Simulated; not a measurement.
**PtS2: how the settings move a single-point run**

How sensitive is a single-point run of PtS2 to its settings? A reference run comes first, then six runs with altered input. The cell is built on a prototype (fluorite) and needn't be the phase found in nature.

Program: an electronic-structure code. Level of theory: reference: DFT, PBE, plane waves, PAW. These are calculated values, not measurements.

1 further run of the same task is left out (for a known fault of the program).

### 1 The starting structure

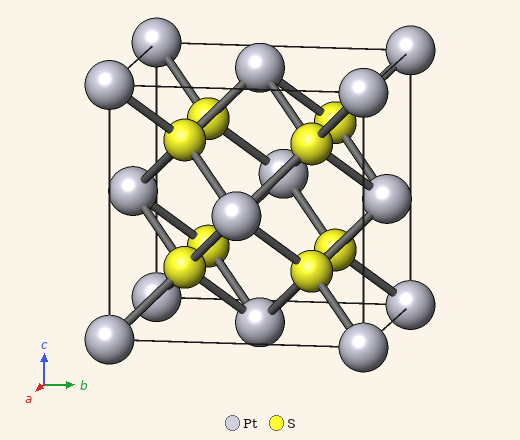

Start, viewed slightly off an axis; platinum light grey, sulfur yellow. Atoms on the faces are drawn again on the opposite ones. The cell drawn here is the conventional one.

Coordinates:

```cif
data_structure
_symmetry_space_group_name_H-M 'P 1'
_symmetry_Int_Tables_number 1
_cell_length_a 4.2084
_cell_length_b 4.2084
_cell_length_c 4.2084
_cell_angle_alpha 60.000
_cell_angle_beta 60.000
_cell_angle_gamma 60.000
_cell_volume 52.70
loop_
_atom_site_label
_atom_site_type_symbol
_atom_site_fract_x
_atom_site_fract_y
_atom_site_fract_z
_atom_site_occupancy
Pt1 Pt 0.00000 0.00000 0.00000 1
S1 S 0.25000 0.25000 0.25000 1
S2 S 0.75000 0.75000 0.75000 1
```

### 2 The reference run

The input, input.yaml:

```yaml
crystal:
  lattice:
    - [0.0, 2.9757935506, 2.9757935506]
    - [2.9757935506, 0.0, 2.9757935506]
    - [2.9757935506, 2.9757935506, 0.0]
  atoms:
    - { symbol: Pt, position: [0.0, 0.0, 0.0] }
    - { symbol: S, position: [0.25, 0.25, 0.25] }
    - { symbol: S, position: [0.75, 0.75, 0.75] }
kpoints:
  mp_grid: { grid: [6, 6, 6] }
hamiltonian:
  xc: pbe
scf:
  occupations: { method: fermi_dirac, width: 0.02 }
  n_extra_bands: 4
output:
  forces: true
  stress: true
  eigenvalues: true
```

The run is started by

```bash
> dft run input.yaml --threads 4 --pin off --max-ram 3686MiB --backend cpu --events-out ev --progress --plain --runs-dir out
```

From the output:

```text
[...]
Basis set: ecut = 420 eV, 965 PW (Γ), exchange–correlation on 60×60×60 points (8 copies of the dense FFT grid, shifted against one another)
[...]
k-points: 16 of 216
[...]
SCF iter   1: F=—  HF=-14326.384517 eV  |F-HF|=—  |Δ(HF+E_count)|=         —  Δρ=7.75e-3  dr2=2.01e-2  ethr=1.77e-3  ⟨swp⟩=5.9  Hψ=1519  notcnv=0
preconditioner: auto → LDOS  [insulator: Δε(μ)=0.245 eV  Ē_g=8.779 eV  σ=0.020 eV  W_gap=0.76  n_scr=14 (ndim 8)  ℏωp=24.0 eV  f_vac=0.032  D(μ)=1.58/eV (n_scr^D=14)  ε∞_Penn≈8.5  β→1.0]
SCF iter   2: F=—  HF=-14326.382486 eV  |F-HF|=—  |Δ(HF+E_count)|=   2.03e-3  Δρ=2.46e-3  dr2=3.03e-3  ethr=6.70e-5  ⟨swp⟩=2.1  Hψ=648  notcnv=0
[...]
SCF iter   5: F=—  HF=-14326.381762 eV  |F-HF|=—  |Δ(HF+E_count)|=   4.47e-6  Δρ=5.07e-6  dr2=1.37e-8  ethr=8.88e-9  ⟨swp⟩=2.2  Hψ=478  notcnv=0
SCF iter   6: F=-14326.381762 eV  HF=-14326.381762 eV  |F-HF|=3.64e-11  |Δ(HF+E_count)|=   1.63e-8  Δρ=6.34e-7  dr2=7.80e-11  ethr=4.57e-11  ⟨swp⟩=2.0  Hψ=1097  notcnv=0
[...]
SCF converged after 6 iterations
Free energy (F): -14326.381762 eV
[...]
E sigma→0 (E₀):  -14326.380639 eV
[...]
Fermi energy:    12.521708 eV
[...]
  P = ⅓ Tr σ = 1.3222 GPa (13.222 kbar)
[...]
```

Wall time 0.84 s (4 threads of Arm Neoverse N1, shared host); peak memory 0.37 GiB.

### 3 Changed: accuracy high

input.yaml: that of step 2 with these lines changed.

```diff
@@ -20 +20,2 @@
   eigenvalues: true
+accuracy: high
```

The run is started by

```bash
> dft run input.yaml --threads 4 --pin off --max-ram 3686MiB --backend cpu --events-out ev --progress --plain --runs-dir out
```

The program printed (excerpt; [...] marks lines left out):

```text
Warning: RAYON_NUM_THREADS=4 ignored (pool sized by the plan → 4); use --threads N
scf.n_extra_bands = 4 over 15 filled bands (N_el = 30.0): the run solves 19 bands
[...]
Pseudopotentials: kind: paw
Pseudopotential: Pt, paw, valence charge 18, recommended cutoff 420 eV (normal), Pt.paw
Pseudopotential: S, paw, valence charge 6, recommended cutoff 420 eV (normal), S.paw
Functional definition: PBE
[...]
Crystal: 3 atoms, lattice volume = 52.703 Å³
Basis set: ecut = 420 eV, 965 PW (Γ), exchange–correlation on 72×72×72 points (8 copies of the dense FFT grid, shifted against one another)
Bands: 19, of which v1, the nominal top of the filled ones, is band 15 counted from 1 (14 counted from 0)
Symmetry: 48 space group operations
Space group: Fm-3m (ITA 225), of the structure as read, at distance tolerance 3.7e-5 Å
k-points: 16 of 216
[...]
SCF iter   1: F=—  HF=-14326.384510 eV  |F-HF|=—  |Δ(HF+E_count)|=         —  Δρ=7.75e-3  dr2=2.01e-2  ethr=1.77e-3  ⟨swp⟩=5.9  Hψ=1519  notcnv=0
[...]
SCF iter   7: F=-14326.381762 eV  HF=-14326.381762 eV  |F-HF|=1.09e-11  |Δ(HF+E_count)|=  4.55e-11  Δρ=6.27e-8  dr2=1.13e-12  ethr=1.00e-12  ⟨swp⟩=5.9  Hψ=1359  notcnv=0
[...]
SCF converged after 7 iterations
Free energy (F): -14326.381762 eV
[...]
E sigma→0 (E₀):  -14326.380639 eV
Entropy (-TS):   -0.002247 eV (-0.749 meV/atom)
Fermi energy:    12.521705 eV
[...]
--- Forces (eV/Å), atoms counted from 1 ---
  atom   1  Pt    -0.00000000     0.00000000     0.00000000
  atom   2  S      0.00000000     0.00000000     0.00000000
  atom   3  S      0.00000000    -0.00000000     0.00000000
[...]
--- Stress (GPa, compression-positive) ---
        1.322152       0.000000       0.000000
       -0.000000       1.322152       0.000000
        0.000000       0.000000       1.322152
  P = ⅓ Tr σ = 1.3222 GPa (13.222 kbar)
--- Band table (eV; the first three rows and the last of 16) ---
  k-point 0: bands = ["-87.1469", "-41.3522", "-41.3522", "-41.3522", "-3.6904", "0.8208", "5.2001", "5.2001", "5.2001", "8.3611", "8.3611", "10.9789", "10.9789", "10.9789", "12.9152", "12.9152", "12.9152", "15.4138", "16.0685"]
[...]
```

Wall time 1.1 s (4 threads of Arm Neoverse N1, shared host); peak memory 0.38 GiB.

The changed input (accuracy level) leaves the energy the same to the digits printed.

### 4 Changed: mp_grid.grid [8, 8, 1]

input.yaml: that of step 2 with these lines changed.

```diff
@@ -10,3 +10,3 @@
 kpoints:
-  mp_grid: { grid: [6, 6, 6] }
+  mp_grid: { grid: [8, 8, 1] }
 hamiltonian:
```

The run is started by

```bash
> dft run input.yaml --threads 4 --pin off --max-ram 3686MiB --backend cpu --events-out ev --progress --plain --runs-dir out
```

The program printed (excerpt; [...] marks lines left out):

```text
Warning: crystal.symmetry: narrowed to the stabiliser of the k-point mesh — unitary ops 48 → 8; excluded 40 operations that carry a point of the 8×8×1 mesh (shift [0, 0, 0]) off the mesh (the run samples exactly the mesh kpoints.mp_grid names, as under crystal.symmetry.detect: false, and [...]
Warning: RAYON_NUM_THREADS=4 ignored (pool sized by the plan → 4); use --threads N
scf.n_extra_bands = 4 over 15 filled bands (N_el = 30.0): the run solves 19 bands
[...]
[... 4 set-up lines as earlier in the session ...]
[...]
Crystal: 3 atoms, lattice volume = 52.703 Å³
Basis set: ecut = 420 eV, 965 PW (Γ), exchange–correlation on 60×60×60 points (8 copies of the dense FFT grid, shifted against one another)
Bands: 19, of which v1, the nominal top of the filled ones, is band 15 counted from 1 (14 counted from 0)
Symmetry: 8 space group operations
k-points: 21 of 64
[...]
SCF iter   1: F=—  HF=-14325.367892 eV  |F-HF|=—  |Δ(HF+E_count)|=         —  Δρ=3.74e-2  dr2=6.31e-1  ethr=1.77e-3  ⟨swp⟩=5.9  Hψ=1993  notcnv=0
[...]
SCF iter   9: F=-14325.222139 eV  HF=-14325.222139 eV  |F-HF|=4.63e-9  |Δ(HF+E_count)|=   2.35e-7  Δρ=6.30e-6  dr2=1.61e-8  ethr=3.33e-10  ⟨swp⟩=5.0  Hψ=1690  notcnv=0
[...]
SCF converged after 9 iterations
Free energy (F): -14325.222139 eV
[...]
E sigma→0 (E₀):  -14325.217466 eV
Entropy (-TS):   -0.009346 eV (-3.115 meV/atom)
Fermi energy:    12.643722 eV
[...]
--- Forces (eV/Å), atoms counted from 1 ---
  atom   1  Pt    -0.00000000    -0.00000000     0.00000000
  atom   2  S     -0.00000000     0.00000000     0.10565295
  atom   3  S     -0.00000000     0.00000000    -0.10565295
[...]
--- Stress (GPa, compression-positive) ---
        1.428606       7.408204      -0.000000
        7.408204       1.428606       0.000000
        0.000000       0.000000       8.719674
  P = ⅓ Tr σ = 3.8590 GPa (38.590 kbar)
--- Band table (eV; the first three rows and the last of 21) ---
  k-point 0: bands = ["-87.4731", "-41.8342", "-41.7115", "-41.4272", "-3.5918", "0.9717", "5.1003", "5.1064", "5.2804", "8.1541", "8.1676", "11.0246", "11.0431", "11.1958", "12.7437", "12.7984", "12.9575", "15.4009", "15.9872"]
[...]
```

It took 1.1 s on 4 threads of Arm Neoverse N1, shared host; peak memory 0.38 GiB.

Changing the k-point mesh moves the energy by +386.5 meV/atom, and the pressure goes from 1.3 to 3.9 GPa and the largest force goes from 0.00 to 0.11 eV/Å. Sampling errors of the energy have no fixed sign.

### 5 Changing settings: mp_grid.shift [0, 0, 0.5]

input.yaml: that of step 2 with these lines changed.

```diff
@@ -10,3 +10,3 @@
 kpoints:
-  mp_grid: { grid: [6, 6, 6] }
+  mp_grid: { grid: [6, 6, 6], shift: [0, 0, 0.5] }
 hamiltonian:
```

The run is started by

```bash
> dft run input.yaml --threads 4 --pin off --max-ram 3686MiB --backend cpu --events-out ev --progress --plain --runs-dir out
```

The program printed (excerpt; [...] marks lines left out):

```text
Warning: crystal.symmetry: narrowed to the stabiliser of the k-point mesh — unitary ops 48 → 12; excluded 36 operations that carry a point of the 6×6×6 mesh (shift [0, 0, 0.5]) off the mesh (the run samples exactly the mesh kpoints.mp_grid names, as under crystal.symmetry.detect: false, [...]
Warning: RAYON_NUM_THREADS=4 ignored (pool sized by the plan → 4); use --threads N
scf.n_extra_bands = 4 over 15 filled bands (N_el = 30.0): the run solves 19 bands
[...]
[... 4 set-up lines as earlier in the session ...]
[...]
Crystal: 3 atoms, lattice volume = 52.703 Å³
Basis set: ecut = 420 eV, 965 PW (Γ), exchange–correlation on 60×60×60 points (8 copies of the dense FFT grid, shifted against one another)
Bands: 19, of which v1, the nominal top of the filled ones, is band 15 counted from 1 (14 counted from 0)
Symmetry: 12 space group operations
k-points: 28 of 216
[...]
SCF iter   1: F=—  HF=-14326.374542 eV  |F-HF|=—  |Δ(HF+E_count)|=         —  Δρ=7.86e-3  dr2=2.12e-2  ethr=1.77e-3  ⟨swp⟩=6.0  Hψ=2722  notcnv=0
[...]
SCF iter   6: F=-14326.371526 eV  HF=-14326.371526 eV  |F-HF|=1.53e-8  |Δ(HF+E_count)|=   2.85e-7  Δρ=4.11e-6  dr2=7.28e-9  ethr=3.33e-10  ⟨swp⟩=5.5  Hψ=2330  notcnv=0
[...]
SCF converged after 6 iterations
Free energy (F): -14326.371526 eV
[...]
E sigma→0 (E₀):  -14326.370507 eV
Entropy (-TS):   -0.002039 eV (-0.680 meV/atom)
Fermi energy:    12.553637 eV
[...]
--- Forces (eV/Å), atoms counted from 1 ---
  atom   1  Pt    -0.00000000    -0.00000000    -0.00000000
  atom   2  S      0.00242318     0.00242318    -0.00242318
  atom   3  S     -0.00242318    -0.00242318     0.00242318
[...]
--- Stress (GPa, compression-positive) ---
        1.276353       0.087092      -0.087092
        0.087092       1.276353      -0.087092
       -0.087092      -0.087092       1.276353
  P = ⅓ Tr σ = 1.2764 GPa (12.764 kbar)
--- Band table (eV; the first three rows and the last of 28) ---
  k-point 0: bands = ["-87.1484", "-41.3546", "-41.3546", "-41.3522", "-3.6222", "0.6721", "5.2443", "5.2443", "5.4282", "8.3040", "8.3040", "10.5194", "10.9180", "10.9180", "12.6717", "12.8521", "12.8521", "15.5255", "16.3021"]
[...]
```

It took 1.1 s on 4 threads of Arm Neoverse N1, shared host; peak memory 0.38 GiB.

Changing the k-point mesh moves the energy by +3.4 meV/atom. Sampling errors of the energy have no fixed sign.

### 6 Changed: xc lda

input.yaml: that of step 2 with these lines changed.

```diff
@@ -12,3 +12,3 @@
 hamiltonian:
-  xc: pbe
+  xc: lda
 scf:
```

The run is started by

```bash
> dft run input.yaml --threads 4 --pin off --max-ram 3686MiB --backend cpu --events-out ev --progress --plain --runs-dir out
```

The program printed (excerpt; [...] marks lines left out):

```text
Warning: RAYON_NUM_THREADS=4 ignored (pool sized by the plan → 4); use --threads N
scf.n_extra_bands = 4 over 15 filled bands (N_el = 30.0): the run solves 19 bands
[...]
[... 3 set-up lines as earlier in the session ...]
Functional definition: SPW92
[...]
Crystal: 3 atoms, lattice volume = 52.703 Å³
Basis set: ecut = 420 eV, 965 PW (Γ)
Bands: 19, of which v1, the nominal top of the filled ones, is band 15 counted from 1 (14 counted from 0)
[... 2 set-up lines as earlier in the session ...]
k-points: 16 of 216
[...]
SCF iter   1: F=—  HF=-13983.617362 eV  |F-HF|=—  |Δ(HF+E_count)|=         —  Δρ=8.05e-3  dr2=1.94e-2  ethr=1.77e-3  ⟨swp⟩=5.8  Hψ=1493  notcnv=0
[...]
SCF iter   6: F=-13983.611532 eV  HF=-13983.611532 eV  |F-HF|=5.09e-11  |Δ(HF+E_count)|=   9.70e-9  Δρ=7.42e-7  dr2=1.04e-10  ethr=1.50e-10  ⟨swp⟩=2.2  Hψ=1126  notcnv=0
[...]
SCF converged after 6 iterations
Free energy (F): -13983.611532 eV
[...]
E sigma→0 (E₀):  -13983.610375 eV
Entropy (-TS):   -0.002313 eV (-0.771 meV/atom)
Fermi energy:    12.265316 eV
[...]
--- Forces (eV/Å), atoms counted from 1 ---
  atom   1  Pt    -0.00000000     0.00000000     0.00000000
  atom   2  S      0.00000000    -0.00000000    -0.00000000
  atom   3  S      0.00000000    -0.00000000     0.00000000
[...]
--- Stress (GPa, compression-positive) ---
       -6.724205      -0.000000       0.000000
       -0.000000      -6.724205       0.000000
        0.000000       0.000000      -6.724205
  P = ⅓ Tr σ = -6.7242 GPa (-67.242 kbar)
--- Band table (eV; the first three rows and the last of 16) ---
  k-point 0: bands = ["-87.5419", "-41.6402", "-41.6402", "-41.6402", "-3.9098", "0.6503", "4.9210", "4.9210", "4.9210", "8.0798", "8.0798", "10.7310", "10.7310", "10.7310", "12.6421", "12.6421", "12.6421", "14.9715", "15.7018"]
[...]
```

Wall time 0.97 s (4 threads of Arm Neoverse N1, shared host); peak memory 0.35 GiB.

After a change of functional the difference of the totals has no physical meaning; the pressure goes from 1.3 to -6.7 GPa. At this fixed cell a lower pressure means that this functional prefers a smaller volume than the reference.

### 7 Variant: dr2_threshold 1.0e-12

input.yaml: that of step 2 with these lines changed.

```diff
@@ -16,2 +16,4 @@
   n_extra_bands: 4
+  convergence: { dr2_threshold: 1.0e-12 }
+  max_iter: 94
 output:
```

The run is started by

```bash
> dft run input.yaml --threads 4 --pin off --max-ram 3686MiB --backend cpu --events-out ev --progress --plain --runs-dir out
```

The program printed (excerpt; [...] marks lines left out):

```text
Warning: RAYON_NUM_THREADS=4 ignored (pool sized by the plan → 4); use --threads N
scf.n_extra_bands = 4 over 15 filled bands (N_el = 30.0): the run solves 19 bands
[...]
[... 4 set-up lines as earlier in the session ...]
[...]
Crystal: 3 atoms, lattice volume = 52.703 Å³
Basis set: ecut = 420 eV, 965 PW (Γ), exchange–correlation on 60×60×60 points (8 copies of the dense FFT grid, shifted against one another)
Bands: 19, of which v1, the nominal top of the filled ones, is band 15 counted from 1 (14 counted from 0)
[... 2 set-up lines as earlier in the session ...]
k-points: 16 of 216
[...]
SCF iter   7: F=-14326.381762 eV  HF=-14326.381762 eV  |F-HF|=3.64e-12  |Δ(HF+E_count)|=  5.82e-11  Δρ=6.02e-8  dr2=8.87e-13  ethr=1.00e-12  ⟨swp⟩=4.2  Hψ=1536  notcnv=0
[...]
SCF converged after 7 iterations
Free energy (F): -14326.381762 eV
[...]
E sigma→0 (E₀):  -14326.380639 eV
Entropy (-TS):   -0.002247 eV (-0.749 meV/atom)
Fermi energy:    12.521705 eV
[...]
--- Forces (eV/Å), atoms counted from 1 ---
  atom   1  Pt    -0.00000000     0.00000000     0.00000000
  atom   2  S      0.00000000     0.00000000    -0.00000000
  atom   3  S     -0.00000000     0.00000000     0.00000000
[...]
--- Stress (GPa, compression-positive) ---
        1.322152      -0.000000       0.000000
       -0.000000       1.322152       0.000000
        0.000000       0.000000       1.322152
  P = ⅓ Tr σ = 1.3222 GPa (13.222 kbar)
--- Band table (eV; the first three rows and the last of 16) ---
  k-point 0: bands = ["-87.1469", "-41.3522", "-41.3522", "-41.3522", "-3.6904", "0.8208", "5.2001", "5.2001", "5.2001", "8.3611", "8.3611", "10.9789", "10.9789", "10.9789", "12.9152", "12.9152", "12.9152", "15.4138", "16.0685"]
[...]
```

Run time: 0.9 s. Hardware: 4 threads of Arm Neoverse N1, shared host; peak memory 0.37 GiB.

With the changed convergence setting the energy agrees within 0.5 meV/atom. Cost: 7 SCF cycles against 6.

### 8 The same system, input altered

input.yaml: that of step 2 with these lines changed.

```diff
@@ -14,3 +14,3 @@
 scf:
-  occupations: { method: fermi_dirac, width: 0.02 }
+  occupations: { method: fixed }
   n_extra_bands: 4
```

The run is started by

```bash
> dft run input.yaml --threads 4 --pin off --max-ram 3686MiB --backend cpu --events-out ev --progress --plain --runs-dir out
```

The program printed (excerpt; [...] marks lines left out):

```text
Warning: RAYON_NUM_THREADS=4 ignored (pool sized by the plan → 4); use --threads N
scf.n_extra_bands = 4 over 15 filled bands (N_el = 30.0): the run solves 19 bands
[...]
[... 4 set-up lines as earlier in the session ...]
[...]
Crystal: 3 atoms, lattice volume = 52.703 Å³
Basis set: ecut = 420 eV, 965 PW (Γ), exchange–correlation on 60×60×60 points (8 copies of the dense FFT grid, shifted against one another)
Bands: 19, of which v1, the nominal top of the filled ones, is band 15 counted from 1 (14 counted from 0)
[... 2 set-up lines as earlier in the session ...]
k-points: 16 of 216
[...]
SCF iter   1: F=—  HF=-14326.330890 eV  |F-HF|=—  |Δ(HF+E_count)|=         —  Δρ=5.90e-3  dr2=8.10e-3  ethr=1.77e-3  ⟨swp⟩=4.3  Hψ=1296  notcnv=0  defer=33
[...]
WARN: a fill by count may have filled part of one level: at k-index 4 the highest filled band, 12.623882 eV, and the lowest empty band, 12.623882 eV, stand 1.776e-15 eV apart, within the solve's uncertainty, 3.162e-4 eV. If they are one level, whatever splits it, however little, can move [...]
SCF converged after 6 iterations
Free energy (F): -14326.330005 eV
[...]
E sigma→0 (E₀):  -14326.330005 eV
Fermi energy:    12.933634 eV
[...]
--- Forces (eV/Å), atoms counted from 1 ---
  atom   1  Pt    -0.00000000     0.00000000     0.00000000
  atom   2  S     -0.00000000    -0.00000000    -0.00000000
  atom   3  S     -0.00000000    -0.00000000     0.00000000
[...]
--- Stress (GPa, compression-positive) ---
        1.448410      -0.000000      -0.000000
       -0.000000       1.448410       0.000000
       -0.000000       0.000000       1.448410
  P = ⅓ Tr σ = 1.4484 GPa (14.484 kbar)
--- Band table (eV; the first three rows and the last of 16) ---
  k-point 0: bands = ["-87.0833", "-41.2939", "-41.2939", "-41.2939", "-3.7051", "0.7982", "5.2076", "5.2076", "5.2076", "8.3960", "8.3960", "10.9627", "10.9627", "10.9627", "12.9336", "12.9336", "12.9336", "15.4177", "16.0673"]
[...]
```

Wall time 0.9 s (4 threads of Arm Neoverse N1, shared host); peak memory 0.36 GiB.

### 9 A look at that input

The run converged and reported no error, with warnings (band overlap at count, metallic iterate, unresolved pair at count). Its log warns: «a fill by count may have filled part of one level: at k-index 4 the highest filled band, 12.623882 eV, and the lowest empty band, 12.623882 eV, stand 1.776e-15 eV apart ...»

In the input, scf.occupations.method is fixed; scf.occupations.width is missing. What could go wrong: fixed occupations where they can't hold. It still converged here, which does not make the setting sound.

The way back: set scf.occupations.method to fermi_dirac and scf.occupations.width to 0.02.

Changing the smearing moves the energy by +16.9 meV/atom (σ→0 values).

### 10 All runs together

| run | ending | energy change | pressure (GPa) | gap (eV) | force (eV/Å) | cycles | time |
| --- | --- | --- | --- | --- | --- | --- | --- |
| reference | converged | 0 | 1.3 | 0.00 | 0.00 | 6 | 0.84 s |
| 1: accuracy high | converged | 0.0 meV/atom | 1.3 | 0.00 | 0.00 | 7 | 1.1 s |
| 2: mp_grid.grid [8, 8, 1] | converged | +386.5 meV/atom | 3.9 | 0.00 | 0.11 | 9 | 1.1 s |
| 3: mp_grid.shift [0, 0, 0.5] | converged | +3.4 meV/atom | 1.3 | 0.00 | 0.00 | 6 | 1.1 s |
| 4: xc lda | converged | not comparable | -6.7 | 0.00 | 0.00 | 6 | 0.97 s |
| 5: dr2_threshold 1.0e-12 | converged | 0.0 meV/atom | 1.3 | 0.00 | 0.00 | 7 | 0.9 s |
| 6: occupations.method fixed, width left out | converged | +16.9 meV/atom (σ→0) | 1.4 | 0.00 | 0.00 | 6 | 0.9 s |

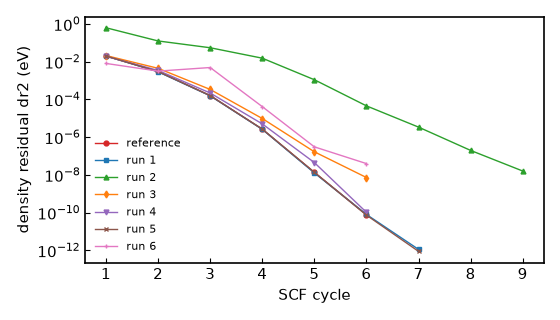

Residual by cycle in the longest SCF loop of each run; runs are numbered as in the table.

**Reading.** Run 6 forced a fixed filling on bands that overlap, as the log warns, so it is not on the ground state.
